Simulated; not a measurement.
The system is Sr(110).

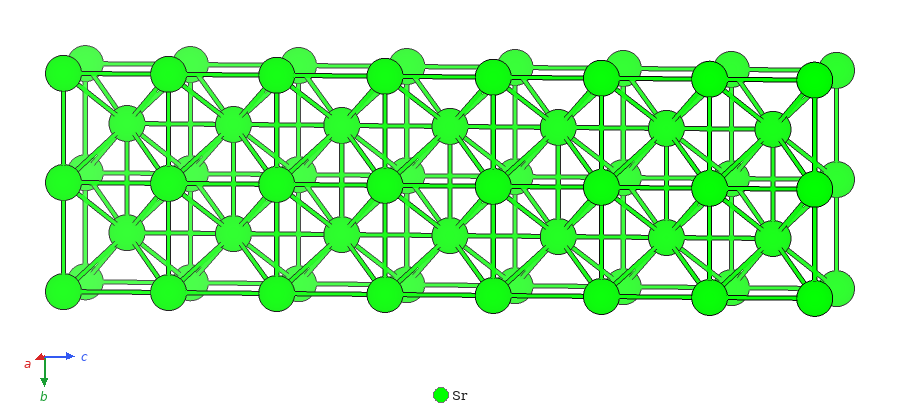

The structure (strontium green). 1×2×1 cells are drawn. Some periodic images of atoms are drawn too.

The cell holds 15 atoms: 15 Sr. Its edges and angles: a = 6.080 Å, b = 4.299 Å, c = 48.094 Å, α = 90.0°, β = 90.0°, γ = 90.0°. Vacuum lies along c.

```xyz
15
Lattice="6.0800 0.0000 0.0000 0.0000 4.2992 0.0000 0.0000 0.0000 48.0945" Properties=species:S:1:pos:R:3
Sr    0.0000    0.0000    9.1293
Sr    3.0400    2.1496   11.2189
Sr    0.0000    0.0000   13.3033
Sr    3.0400    2.1496   15.4488
Sr    0.0000    0.0000   17.5984
Sr    3.0400    2.1496   19.7480
Sr    0.0000    0.0000   21.8976
Sr    3.0400    2.1496   24.0472
Sr    0.0000    0.0000   26.1968
Sr    3.0400    2.1496   28.3464
Sr    0.0000    0.0000   30.4960
Sr    3.0400    2.1496   32.6457
Sr    0.0000    0.0000   34.7912
Sr    3.0400    2.1496   36.8756
Sr    0.0000    0.0000   38.9652
```

Level of theory: plane-wave DFT, PBE, built-in PAW. Run with cutoff 420 eV, 8×10×1 k-mesh, Fermi-Dirac occupations, smearing width 0.05 eV, surface Sr(110), 15 layers, PAW set soft 2. The slab has an inversion centre, so with spin-orbit coupling every level stays doubly degenerate, and a Rashba splitting of one face can't be read off as a split pair. The in-plane lattice is held at a typed value, so part of the relaxation answers the strain against the functional's own lattice constant. Image-potential states are missing at this level, since the potential falls off too fast in the vacuum.

Shares of the projected weight; 15 atomic layers.

What does the calculation give for the electronic bands?

An even count of 150 valence electrons could fill 75 bands, but bands overlap in energy here, so the system is a metal. Of the bands kept, 4 cross the Fermi level on this path.

Electronic bands along the path, in eV, zero at the Fermi level:

| point | band 72 | band 73 | band 74 | band 75 | band 76 | band 77 | band 78 | band 79 |
| --- | --- | --- | --- | --- | --- | --- | --- | --- |
| Γ | -0.48 | -0.33 | -0.18 | -0.11 | 0.11 | 0.15 | 0.32 | 0.36 |
| X | -1.39 | -1.25 | -1.19 | -1.14 | 0.03 | 0.08 | 0.12 | 0.23 |
| S | -0.04 | 0.00 | 0.00 | 0.01 | 0.01 | 0.01 | 0.02 | 0.03 |
| Γ | -0.48 | -0.33 | -0.18 | -0.11 | 0.11 | 0.15 | 0.32 | 0.36 |
| Y | -0.68 | -0.65 | -0.47 | -0.47 | 0.36 | 0.38 | 0.39 | 0.43 |
| S | -0.04 | 0.00 | 0.00 | 0.01 | 0.01 | 0.01 | 0.02 | 0.03 |

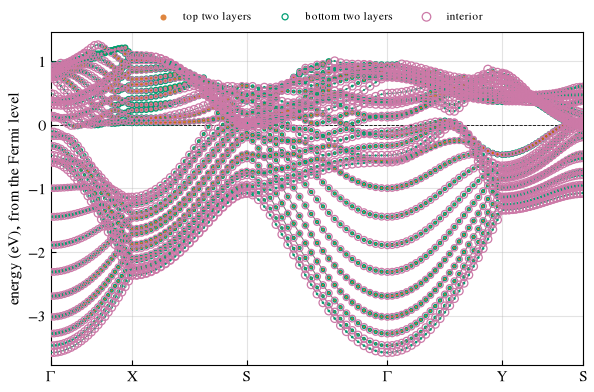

Electronic bands along the path; dots are coloured as in the legend, and their area grows with the weight.

Measured cost of this study's runs, whether or not they are used above (Sr, 15 atoms, k-mesh 8×10×1, cutoff 420 eV), all on 4 threads of Arm Neoverse V1, shared host:

| run | level | runs | wall time |
| --- | --- | --- | --- |
| relaxation of atoms | PBE | 1 | 7.4 min |
| SCF, bands and DOS | PBE | 1 | 16 min |
| SCF and bands | PBE, spin-orbit | 2 | 71 min to 1.8 h each |

[Logs are printed without paths, hosts, clocks, repeated set-up lines and the standing remarks that a program may print on its own settings, such as how far it seeks lower states.]

[Hosts, paths, dates, database ids (printed as entryN), source tags and the programs' standing remarks are cut or masked in the printed files.]

[Maps of the electrostatic potential energy from the program leave out the sawtooth potential of an applied field or a dipole correction, so their vacuum need not be flat; planar profiles and work functions include it.]
